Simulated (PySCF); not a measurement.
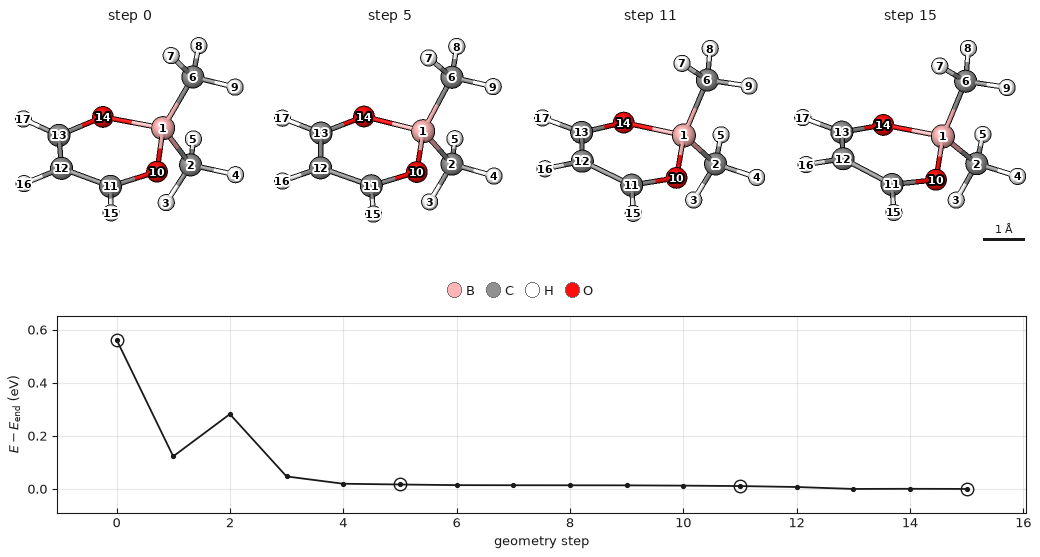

Frames of a relaxation of C5H9BO2, marked on the history of the run. The picture is a ball-and-stick view, seen from a free direction.

The start comes from GFN2-xTB. Its atoms were then displaced at random by about 0.03 Å.

Computed with PBE0-D3(BJ)/def2-SVP geometry optimisation, gas phase in PySCF 2.14.0, density-fitted response routines. 

Question: What happens along the run?

Answer: After 15 geometry steps the energy has fallen by 0.563 eV. The atom that moves furthest after the best rigid fit is H16 (0.56 Å). By element the largest moves are H 0.56 Å, C 0.30 Å, O 0.26 Å, B 0.21 Å. Some distances before and after: C12–C13 1.312 → 1.394 Å, B1–O10 1.645 → 1.565 Å, C2–H4 1.159 → 1.102 Å, C13–O14 1.316 → 1.265 Å. Bond angles that change, for instance: C12–C13–H17 126.9° → 120.4°, C6–B1–O14 113.7° → 107.9°, C2–B1–O10 102.8° → 108.3°. Among other motions, torsion angles change about B1–O10 by about 25°, B1–O14 by about 20°. From step 0 to 5: H3 moves most (0.09 Å), energy −0.546 eV. From step 5 to 11: H16 moves most (0.37 Å), energy −0.006 eV. From step 11 to 15: H16 moves most (0.12 Å), energy −0.011 eV.

| step | E − E(0), eV |
| --- | --- |
| 0 | 0.0000 |
| 1 | -0.4399 |
| 2 | -0.2808 |
| 3 | -0.5156 |
| 4 | -0.5431 |
| 5 | -0.5460 |
| 6 | -0.5484 |
| 7 | -0.5487 |
| 8 | -0.5489 |
| 9 | -0.5492 |
| 10 | -0.5502 |
| 11 | -0.5519 |
| 12 | -0.5554 |
| 13 | -0.5627 |
| 14 | -0.5622 |
| 15 | -0.5627 |

The PBE0-D3(BJ)/def2-SVP geometry optimisation behind this (17 atoms in its input) needed 2.1 min on one thread of Intel Xeon 6975P-C, with a peak memory of 0.64 GiB. The host was shared with other jobs, which can slow a run.
